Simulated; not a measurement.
# 1T-PbBrI monolayer in a perpendicular field

Wanted: the out-of-plane response of the 1T-PbBrI monolayer. A positive field points along +c.

Program: an electronic-structure code. Level of theory: plane-wave DFT, PBE-D3(BJ), built-in PAW, in the first sound run; inputs show where later runs differ. Results are calculated unless marked as measured.

### Step 1. Set-up

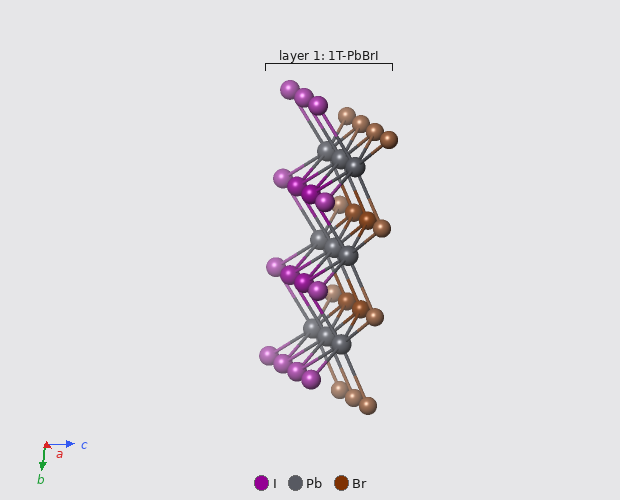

Start, viewed from the side, with the c axis across the page; iodine purple, lead dark grey, bromine brown. 2×2×1 cells are drawn. Some periodic images of atoms are drawn too.

The cell holds 3 atoms: 1 I, 1 Pb and 1 Br. Cell: a = 4.142 Å, b = 4.142 Å, c = 35.988 Å, α = 90.0°, β = 90.0°, γ = 120.0°. Vacuum lies along c.

### Step 2. Relaxation

The starting cell is a guess, so the in-plane lattice and the atoms are relaxed first, with the slab cut off from its images along the normal.

input.yaml reads:

```yaml
crystal:
  lattice:
    - [4.142421, 0.0, 0.0]
    - [-2.0712105, 3.5874418192, 0.0]
    - [0.0, 0.0, 35.9878610306]
  atoms:
    - { symbol: I, position: [0.6666666667, 0.3333333333, 0.4654347194] }
    - { symbol: Pb, position: [0.0, 0.0, 0.5057339882] }
    - { symbol: Br, position: [0.3333333333, 0.6666666667, 0.5345652806] }
  periodic: [true, true, false]
kpoints:
  mp_grid: { grid: [12, 12, 1] }
hamiltonian:
  xc: pbe
  dispersion: d3bj
scf:
  occupations: { method: fermi_dirac, width: 0.05 }
  convergence: { dr2_threshold: 1.0e-09 }
relax:
  f_tol: 0.004
  max_steps: 90
  cell: {}
output:
  write_potential: true
  write_density: true
  volumetric_format: npy
```

Command:

```
> dft run input.yaml --threads 4 --pin off --max-ram 6144MiB --backend cpu --events-out ev --progress --plain --runs-dir out
```

Numbers of over 12 decimals in the logs are rounded to 6 here.

The log of the run:

```text
Warning: relax.cell: scf.convergence.dr2_threshold = 1e-9 eV is looser than the 1.92373453089e-10 eV advised for a relaxation that steers and ends on the stress (1e-10 eV for each atom of the cell: 3, times the square of relax.cell.stress_2d_tol = 0.05 N/m over 12.5 Å (the atoms' height at the walk's start and 5 Å past either face), 4.004e-2 GPa, over a crystal's default 0.05). What an SCF threshold leaves in a stress goes as its square root, and in the free energy as the threshold itself, and one threshold admits the most on a small cell: [figures from the program's tests cut] Set scf.convergence.dr2_threshold to 1.92373453089e-10 eV or tighter. [rest of the remark cut]
Engine: dft, x86_64-unknown-linux-gnu
Pseudopotentials: kind: paw
Pseudopotential: I, paw, valence charge 17, recommended cutoff 420 eV (normal), I.paw
Pseudopotential: Pb, paw, valence charge 14, recommended cutoff 420 eV (normal), Pb.paw
Pseudopotential: Br, paw, valence charge 7, recommended cutoff 420 eV (normal), Br.paw
Functional definition: PBE
  parameter kappa = 0.804
  parameter beta = 0.066725
  exchange = pbe_x(kappa = kappa, mu = beta*pi^2/3)
  correlation = pbe_c(beta = beta)
Crystal: 3 atoms, lattice volume = 534.805 Å³
Basis set: ecut = 420 eV, 10309 PW (Γ), exchange–correlation on 60×60×486 points (8 copies of the dense FFT grid, shifted against one another)
Bands: 23, of which v1, the nominal top of the filled ones, is band 19 counted from 1 (18 counted from 0)
Symmetry: 6 space group operations
Space group: P3m1 (ITA 156), of the structure as read, at distance tolerance 8.1e-5 Å
k-points: 19 of 144 (time reversal used)
Non-local potential: I, projectors of the file, l = 0: 2, l = 1: 2, l = 2: 2, l = 3: 2
Non-local potential: Pb, projectors of the file, l = 0: 2, l = 1: 2, l = 2: 2, l = 3: 2
Non-local potential: Br, projectors of the file, l = 0: 2, l = 1: 2, l = 2: 2
PAW form: soft (Blöchl's): semilocal exchange-correlation on the pseudo side does not see the compensation charge
PAW one-centre angular grid: I, 590 points (default); XC on 64 Gauss nodes
PAW one-centre angular grid: Pb, 590 points (default); XC on 64 Gauss nodes
PAW one-centre angular grid: Br, 110 points (default); XC on 64 Gauss nodes
Initial density: superposition of atomic densities (neutral atoms: chi_scale 0, normalization atom), corrected by the library's trained network
Initial wavefunctions: pseudopotential atomic-orbital guess
Functional: x = pbe(κ = 0.804, μ = 0.219515), c = pbe(β = 0.066725)
SCF iter   1: F=—  HF=-22202.113160 eV  |F-HF|=—  |Δ(HF+E_count)|=         —  Δρ=9.76e-4  dr2=1.10e-2  ethr=1.77e-3  ⟨swp⟩=19.1  Hψ=4509  notcnv=0
preconditioner: auto → Resta (q_TF=auto, 1.756 Å⁻¹)  ε∞=1.3  [insulator: Δε(μ)=1.390 eV  Ē_g=14.486 eV  σ=0.050 eV  W_gap=1.00  n_scr=26 (ndim 8)  ℏωp=8.5 eV  f_vac=0.817  D(μ)=0.00/eV (n_scr^D=0)  ε∞_Penn≈1.3  vacuum switching on, ρ_ref=1.5e-2 e/Å³]
SCF iter   2: F=—  HF=-22202.115313 eV  |F-HF|=—  |Δ(HF+E_count)|=   2.15e-3  Δρ=5.11e-4  dr2=8.77e-3  ethr=2.90e-5  ⟨swp⟩=4.0  Hψ=1379  notcnv=0
SCF iter   3: F=—  HF=-22202.114849 eV  |F-HF|=—  |Δ(HF+E_count)|=   4.64e-4  Δρ=3.79e-4  dr2=3.34e-3  ethr=2.31e-5  ⟨swp⟩=3.7  Hψ=871  notcnv=0
SCF iter   4: F=—  HF=-22202.114776 eV  |F-HF|=—  |Δ(HF+E_count)|=   7.32e-5  Δρ=1.77e-4  dr2=2.32e-4  ethr=8.80e-6  ⟨swp⟩=2.7  Hψ=695  notcnv=0
SCF iter   5: F=—  HF=-22202.115063 eV  |F-HF|=—  |Δ(HF+E_count)|=   2.87e-4  Δρ=6.17e-5  dr2=2.51e-5  ethr=6.11e-7  ⟨swp⟩=3.5  Hψ=1042  notcnv=0
SCF iter   6: F=—  HF=-22202.115125 eV  |F-HF|=—  |Δ(HF+E_count)|=   6.17e-5  Δρ=1.60e-5  dr2=1.04e-6  ethr=6.61e-8  ⟨swp⟩=3.6  Hψ=966  notcnv=0
SCF iter   7: F=—  HF=-22202.115240 eV  |F-HF|=—  |Δ(HF+E_count)|=   1.15e-4  Δρ=4.12e-6  dr2=6.31e-8  ethr=2.73e-9  ⟨swp⟩=3.1  Hψ=932  notcnv=0
SCF iter   8: F=—  HF=-22202.115240 eV  |F-HF|=—  |Δ(HF+E_count)|=   6.43e-8  Δρ=1.18e-6  dr2=6.49e-9  ethr=1.66e-10  ⟨swp⟩=3.3  Hψ=1013  notcnv=0
SCF iter   9: F=-22202.115240 eV  HF=-22202.115240 eV  |F-HF|=2.68e-9  |Δ(HF+E_count)|=   1.05e-8  Δρ=2.02e-7  dr2=1.76e-10  ethr=2.63e-12  ⟨swp⟩=13.5  Hψ=3868  notcnv=0
SCF 1 converged in 9 iterations: F = -22202.115240 eV  dr2 = 1.76e-10
  greatest PAW one-centre occupation: 0.999 electrons in one spin orbital (limit 2), on the I atom at site 0 (counted from 0), in its partial waves of l = 2
relax step   1: F+E_penalty+E_count = -22202.11524014 eV  Δ(F+E_penalty+E_count) = +0.000e0 eV  max|allowed force component| = 4.967e0 eV/Å  Δτ_max = 0.0000 Å  P = +19.781 N/m  Ω = 534.805 Å³  fix = [c, alpha, beta]  reactions: c +0.000 N/m  (9 SCF iters, accepted)
Crystal: 3 atoms, lattice volume = 546.520 Å³
Basis set: ecut = 420 eV, 10531 PW (Γ), exchange–correlation on 60×60×486 points (8 copies of the dense FFT grid, shifted against one another)
Initial density: handed on by an earlier stage of this run
Initial wavefunctions: those handed on with the density
iter 1 solved again at ethr=1.01e-4 eV; its pass at ethr=3.10e-3 eV (dr2=3.84e-2 eV) is discarded
SCF iter   1: F=—  HF=-22203.887863 eV  |F-HF|=—  |Δ(HF+E_count)|=         —  Δρ=1.99e-3  dr2=3.83e-2  ethr=1.01e-4  ⟨swp⟩=3.3  Hψ=3776  notcnv=0
preconditioner: auto → Resta (q_TF=auto, 1.750 Å⁻¹)  ε∞=1.4  [insulator: Δε(μ)=1.965 eV  Ē_g=14.066 eV  σ=0.050 eV  W_gap=1.00  n_scr=38 (ndim 8)  ℏωp=8.4 eV  f_vac=0.809  D(μ)=0.00/eV (n_scr^D=0)  ε∞_Penn≈1.4  vacuum switching on, ρ_ref=1.4e-2 e/Å³]
SCF iter   2: F=—  HF=-22203.881661 eV  |F-HF|=—  |Δ(HF+E_count)|=   6.20e-3  Δρ=1.05e-3  dr2=2.02e-2  ethr=1.01e-4  ⟨swp⟩=3.9  Hψ=801  notcnv=0
SCF iter   3: F=—  HF=-22203.880446 eV  |F-HF|=—  |Δ(HF+E_count)|=   1.22e-3  Δρ=7.00e-4  dr2=1.05e-2  ethr=5.31e-5  ⟨swp⟩=4.1  Hψ=740  notcnv=0
SCF iter   4: F=—  HF=-22203.879256 eV  |F-HF|=—  |Δ(HF+E_count)|=   1.19e-3  Δρ=3.98e-4  dr2=1.34e-3  ethr=2.77e-5  ⟨swp⟩=1.4  Hψ=550  notcnv=0
SCF iter   5: F=—  HF=-22203.879270 eV  |F-HF|=—  |Δ(HF+E_count)|=   1.44e-5  Δρ=1.31e-4  dr2=6.14e-5  ethr=3.53e-6  ⟨swp⟩=2.6  Hψ=701  notcnv=0
SCF iter   6: F=—  HF=-22203.879290 eV  |F-HF|=—  |Δ(HF+E_count)|=   1.96e-5  Δρ=3.69e-5  dr2=4.78e-6  ethr=1.62e-7  ⟨swp⟩=3.0  Hψ=843  notcnv=0
SCF iter   7: F=—  HF=-22203.879299 eV  |F-HF|=—  |Δ(HF+E_count)|=   9.81e-6  Δρ=8.96e-6  dr2=1.48e-6  ethr=1.26e-8  ⟨swp⟩=3.4  Hψ=922  notcnv=0
SCF iter   8: F=—  HF=-22203.879405 eV  |F-HF|=—  |Δ(HF+E_count)|=   1.05e-4  Δρ=2.25e-6  dr2=5.51e-8  ethr=3.88e-9  ⟨swp⟩=2.3  Hψ=727  notcnv=0
SCF iter   9: F=—  HF=-22203.879405 eV  |F-HF|=—  |Δ(HF+E_count)|=   7.08e-9  Δρ=6.45e-7  dr2=2.10e-9  ethr=1.45e-10  ⟨swp⟩=3.0  Hψ=871  notcnv=0
[...]
[... from here on, the SCF cycles and remarks between the steps are left out ...]
relax step   4: F+E_penalty+E_count = -22205.36082710 eV  Δ(F+E_penalty+E_count) = -4.644e-1 eV  max|allowed force component| = 5.464e-1 eV/Å  Δτ_max = 0.1989 Å  P = +2.525 N/m  Ω = 565.198 Å³  energy of the carried Pulay correction = -7.462e-4 eV  fix = [c, alpha, beta]  reactions: c +0.000 N/m  (9 SCF iters, accepted)
relax step   5: F+E_penalty+E_count = -22205.40131375 eV  Δ(F+E_penalty+E_count) = -4.049e-2 eV  max|allowed force component| = 5.130e-1 eV/Å  Δτ_max = 0.2000 Å  P = +0.044 N/m  Ω = 578.283 Å³  energy of the carried Pulay correction = -1.055e-3 eV  fix = [c, alpha, beta]  reactions: c +0.000 N/m  (10 SCF iters, accepted)
relax step   6: F+E_penalty+E_count = -22205.45755661 eV  Δ(F+E_penalty+E_count) = -5.624e-2 eV  max|allowed force component| = 9.844e-2 eV/Å  Δτ_max = 0.1131 Å  P = +0.488 N/m  Ω = 589.439 Å³  energy of the carried Pulay correction = -1.313e-3 eV  fix = [c, alpha, beta]  reactions: c +0.000 N/m  (9 SCF iters, accepted)
relax step   7: F+E_penalty+E_count = -22205.47109797 eV  Δ(F+E_penalty+E_count) = -1.354e-2 eV  max|allowed force component| = 4.217e-2 eV/Å  Δτ_max = 0.0574 Å  P = +0.399 N/m  Ω = 604.701 Å³  energy of the carried Pulay correction = -1.657e-3 eV  fix = [c, alpha, beta]  reactions: c +0.000 N/m  (8 SCF iters, accepted)
relax step   8: F+E_penalty+E_count = -22205.47601265 eV  Δ(F+E_penalty+E_count) = -4.915e-3 eV  max|allowed force component| = 4.285e-2 eV/Å  Δτ_max = 0.0304 Å  P = +0.133 N/m  Ω = 619.363 Å³  energy of the carried Pulay correction = -1.979e-3 eV  fix = [c, alpha, beta]  reactions: c +0.000 N/m  (9 SCF iters, accepted)
relax step   9: F+E_penalty+E_count = -22205.47647064 eV  Δ(F+E_penalty+E_count) = -4.580e-4 eV  max|allowed force component| = 6.823e-3 eV/Å  Δτ_max = 0.0045 Å  P = +0.010 N/m  Ω = 622.877 Å³  energy of the carried Pulay correction = -2.055e-3 eV  fix = [c, alpha, beta]  reactions: c +0.000 N/m  (8 SCF iters, accepted)
relax step  10: F+E_penalty+E_count = -22205.47647603 eV  Δ(F+E_penalty+E_count) = -5.395e-6 eV  max|allowed force component| = 3.025e-4 eV/Å  Δτ_max = 0.0027 Å  P = +0.005 N/m  Ω = 623.643 Å³  energy of the carried Pulay correction = -2.072e-3 eV  fix = [c, alpha, beta]  reactions: c +0.000 N/m  (6 SCF iters, accepted)
Initial wavefunctions: pseudopotential atomic-orbital guess (no wavefunctions were taken with the density)
iter 1 solved again at ethr=5.02e-6 eV; its pass at ethr=3.10e-3 eV (dr2=1.91e-3 eV) is discarded
SCF iter   1: F=—  HF=-22205.449206 eV  |F-HF|=—  |Δ(HF+E_count)|=         —  Δρ=4.49e-4  dr2=4.93e-5  ethr=5.02e-6  ⟨swp⟩=3.9  Hψ=4640  notcnv=0
preconditioner: auto → Resta (q_TF=auto, 1.711 Å⁻¹)  ε∞=1.4  [insulator: Δε(μ)=2.772 eV  Ē_g=13.133 eV  σ=0.050 eV  W_gap=1.00  n_scr=60 (ndim 8)  ℏωp=7.9 eV  f_vac=0.793  D(μ)=0.00/eV (n_scr^D=0)  ε∞_Penn≈1.4  vacuum switching on, ρ_ref=1.3e-2 e/Å³]
SCF iter   2: F=—  HF=-22205.468663 eV  |F-HF|=—  |Δ(HF+E_count)|=   1.95e-2  Δρ=2.25e-4  dr2=2.17e-5  ethr=1.30e-7  ⟨swp⟩=3.7  Hψ=1029  notcnv=0
SCF iter   3: F=—  HF=-22205.475222 eV  |F-HF|=—  |Δ(HF+E_count)|=   6.56e-3  Δρ=1.11e-4  dr2=2.60e-5  ethr=5.72e-8  ⟨swp⟩=3.7  Hψ=992  notcnv=0
SCF iter   4: F=—  HF=-22205.476936 eV  |F-HF|=—  |Δ(HF+E_count)|=   1.71e-3  Δρ=6.14e-5  dr2=8.23e-6  ethr=5.72e-8  ⟨swp⟩=2.3  Hψ=670  notcnv=0
SCF iter   5: F=—  HF=-22205.477689 eV  |F-HF|=—  |Δ(HF+E_count)|=   7.53e-4  Δρ=2.74e-5  dr2=6.69e-7  ethr=2.17e-8  ⟨swp⟩=2.3  Hψ=572  notcnv=0
SCF iter   6: F=—  HF=-22205.478060 eV  |F-HF|=—  |Δ(HF+E_count)|=   3.71e-4  Δρ=7.27e-6  dr2=3.99e-8  ethr=1.76e-9  ⟨swp⟩=3.1  Hψ=743  notcnv=0
SCF iter   7: F=—  HF=-22205.478086 eV  |F-HF|=—  |Δ(HF+E_count)|=   2.60e-5  Δρ=1.29e-6  dr2=3.35e-9  ethr=1.05e-10  ⟨swp⟩=2.8  Hψ=857  notcnv=0
SCF iter   8: F=-22205.478088 eV  HF=-22205.478088 eV  |F-HF|=6.84e-8  |Δ(HF+E_count)|=   1.73e-6  Δρ=2.39e-7  dr2=2.57e-10  ethr=2.63e-12  ⟨swp⟩=18.7  Hψ=3779  notcnv=0
SCF 11 converged in 8 iterations: F = -22205.478088 eV  dr2 = 2.57e-10
relax step  11: F+E_penalty+E_count = -22205.47808767 eV  Δ(F+E_penalty+E_count) = -1.612e-3 eV  max|allowed force component| = 4.165e-4 eV/Å  Δτ_max = 0.0000 Å  P = +0.013 N/m  Ω = 623.643 Å³  fix = [c, alpha, beta]  reactions: c +0.000 N/m  stress off target by 1.27e-2 N/m on what of the cell is left free  SCF on the basis re-selected at this cell (its energy is not comparable with the rows above)  (8 SCF iters)
basis re-selected at this cell: Δ(F+E_penalty+E_count) = -1.612e-3 eV, ΔP = +0.008 N/m vs the last step (what re-selecting the basis moved, of the pressure what is left beyond the Pulay correction that the steps carried, after the strain that the cell walked since its last selection, with what the two solves' SCF thresholds leave and, on support functions, any second-order correction that the steps lacked; it is no m [...]
WARN: The output density's exchange-correlation potential varies sharply where the density is thin. Do not read a vacuum level from v_tot or v_xc, or from such a field of the output density. On a cell that repeats whose density bears no net charge and no dipole along the vacuum's axis use v_es (v_loc + v_h of the components); under efield.dipole_correction with no amplitude use v_es + v_field, which holds any externa [...]
SCF converged after 8 iterations
Free energy (F): -22205.478088 eV
Harris-Foulkes:  -22205.478088 eV  (|F-HF|=6.84e-8)
Internal energy: -22205.478088 eV  (E = F + TS)
E sigma→0 (E₀):  -22205.478088 eV
Fermi energy:    -5.199086 eV
--- Per-component energies (eV) ---
  E_band       = -922.615614
  E_kinetic    = 607.416149
  E_local      = -58652.130893  (includes V_loc(G=0)·N_el)
  E_nonlocal   = 329.264456
  E_hartree    = 28957.003803
  E_xc         = -612.982262
  E_vxc        = -363.759250  (∫ρ·V_xc dr)
  E_paw        = -17465.331437  (= ΣΔE_a)
  E_vpaw       = -757.414643  (= ΣTr[D̂ρ^β])
  E_aug_tail   = 0.000036  (compensation charges beyond the density's cutoff)
  E_ewald      = 24631.867458
  E_disp       = -0.585397  (pairwise vdW)
  E_smearing   = -0.000000  (= −TS)
  E_closure    = 0.000000  (closes the sum)
  Σ components = -22205.478088   (vs F -22205.478088, Δ=0.00e0)
--- Forces (eV/Å), atoms counted from 1 ---
  atom   1  I      0.00000000    -0.00000000     0.00033429
  atom   2  Pb     0.00000000    -0.00000000     0.00008016
  atom   3  Br    -0.00000000     0.00000000    -0.00041758
  max |Σ_I F_I| component: 3.13e-6 eV/Å
--- 2D stress c σ (N/m, compression-positive) ---
        0.012743      -0.000000      -0.000000
       -0.000000       0.012743      -0.000000
       -0.000000      -0.000000       0.000000
  P = ½ c Tr σ = 0.0127 N/m
--- Band table (eV; the first three rows and the last of 19) ---
  k-point 0: bands = [... 15 lower, -7.7656, -7.0297, -6.9789, -6.9789, -3.8993, -2.7011, -2.7011, -0.6748]
  k-point 1: bands = [... 15 lower, -7.7580, -7.2683, -7.0041, -6.8157, -3.7014, -2.7879, -2.6397, -0.5495]
  k-point 2: bands = [... 15 lower, -7.8241, -7.5737, -7.0687, -6.6936, -3.4301, -2.7168, -2.4908, -0.3462]
  k-point 18: bands = [... 15 lower, -8.8012, -7.6646, -7.5095, -6.7587, -2.6354, -2.2923, -1.8349, 1.0793]
--- Relaxed structure (10 steps of the walk, 10 accepted, 1 SCFs on fresh bases) ---
  F+E_penalty+E_count = -22205.47808767 eV   max|allowed force component| = 4.165e-4 eV/Å   (the final SCF, on the basis selected at the relaxed cell)
  cell:  # Å, volume = 623.6427 Å³
    - [4.473265, 0, 0]
    - [-2.236632, 3.873961, 0]
    - [0, 0, 35.9878610306]
  atoms:
    - { symbol: I, position: [0.666667, 0.333333, 0.450402] }
    - { symbol: Pb, position: [-5.768534209178745e-19, 0, 0.504837] }
    - { symbol: Br, position: [0.333333, 0.666667, 0.550495] }
```

It took 62 s on 4 threads of AMD EPYC 7R43, shared host; peak memory 1.1 GiB.

Step by step:

| step | energy less that of the first step (eV) | largest force component (eV/Å) | volume (Å³) |
| --- | --- | --- | --- |
| 1 | 0.0000 | 4.9665 | 534.80 |
| 2 | -1.7642 | 3.1616 | 546.52 |
| 3 | -2.7812 | 1.7472 | 556.08 |
| 4 | -3.2456 | 0.5464 | 565.20 |
| 5 | -3.2861 | 0.5130 | 578.28 |
| 6 | -3.3423 | 0.0984 | 589.44 |
| 7 | -3.3559 | 0.0422 | 604.70 |
| 8 | -3.3608 | 0.0429 | 619.36 |
| 9 | -3.3612 | 0.0068 | 622.88 |
| 10 | -3.3612 | 0.0003 | 623.64 |
| 11* | -3.3628 | 0.0004 | 623.64 |

Relaxation steps marked * repeat the geometry before them on a plane-wave basis chosen anew for their cell, so energy and pressure can jump there.

The run keeps the 6 symmetry operations that it works with, so distortions that break them were not tested.

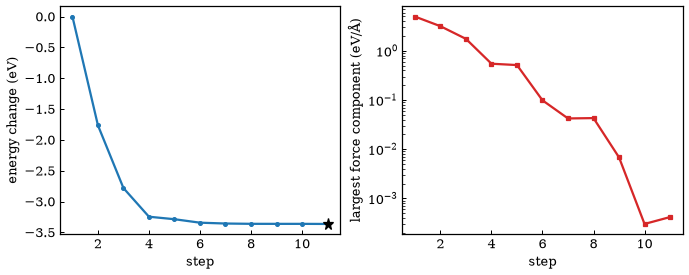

Energy and largest force along the relaxation. Stars mark steps on a basis chosen anew.

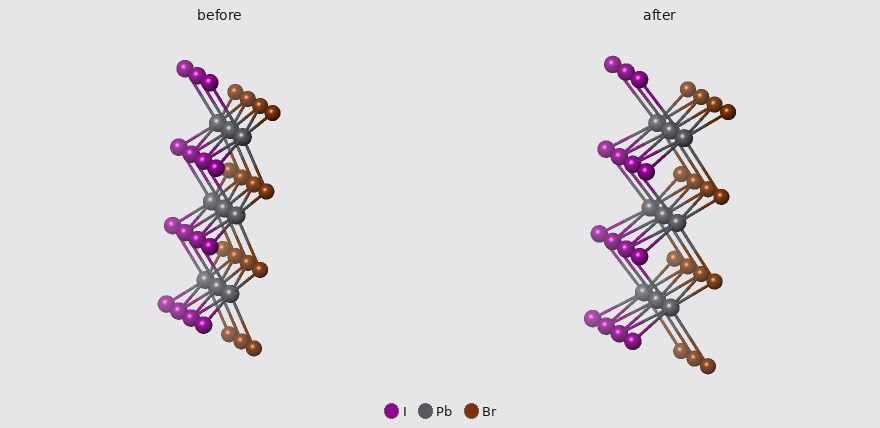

Before and after, at one scale.

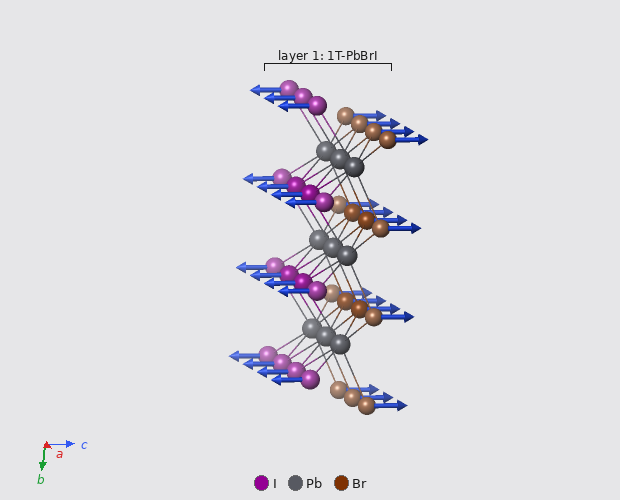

Displacements in the relaxation, exaggerated, measured against the changing cell; the longest in the cell stands for 0.57 Å. 2×2×1 cells are drawn. Some periodic images of atoms are drawn too.

| cell as run | before | after | change |
| --- | --- | --- | --- |
| a (Å) | 4.142 | 4.473 | +8.0 % |
| b (Å) | 4.142 | 4.473 | +8.0 % |

The atoms that moved most (Å, along periodic axes as changes of fractional coordinates times the final cell, across vacuum about the mean position):

| atom | dx | dy | dz | length |
| --- | --- | --- | --- | --- |
| Br3 | 0.000 | 0.000 | 0.573 | 0.573 |
| I1 | 0.000 | 0.000 | -0.541 | 0.541 |
| Pb2 | 0.000 | 0.000 | -0.032 | 0.032 |

Final coordinates:

```cif
data_structure
_symmetry_space_group_name_H-M 'P 1'
_symmetry_Int_Tables_number 1
_cell_length_a 4.4733
_cell_length_b 4.4733
_cell_length_c 35.9879
_cell_angle_alpha 90.000
_cell_angle_beta 90.000
_cell_angle_gamma 120.000
_cell_volume 623.64
loop_
_atom_site_label
_atom_site_type_symbol
_atom_site_fract_x
_atom_site_fract_y
_atom_site_fract_z
_atom_site_occupancy
I1 I 0.66667 0.33333 0.45040 1
Pb2 Pb 0.00000 0.00000 0.50484 1
Br3 Br 0.33333 0.66667 0.55049 1
```

Numbers from this step:

```yaml
gap_on_the_k_mesh: 2.773 eV
```

The lattice constant a goes from 4.142 to 4.473 Å.

(Continued in part 2 of 4.)

[Logs are printed without paths, hosts, clocks, repeated set-up lines and the standing remarks that a program may print on its own settings, such as how far it seeks lower states.]

[Hosts, paths, dates, database ids (printed as entryN), source tags and the programs' standing remarks are cut or masked in the printed files.]

[Maps of the electrostatic potential energy from the program leave out the sawtooth potential of an applied field or a dipole correction, so their vacuum need not be flat; planar profiles and work functions include it.]
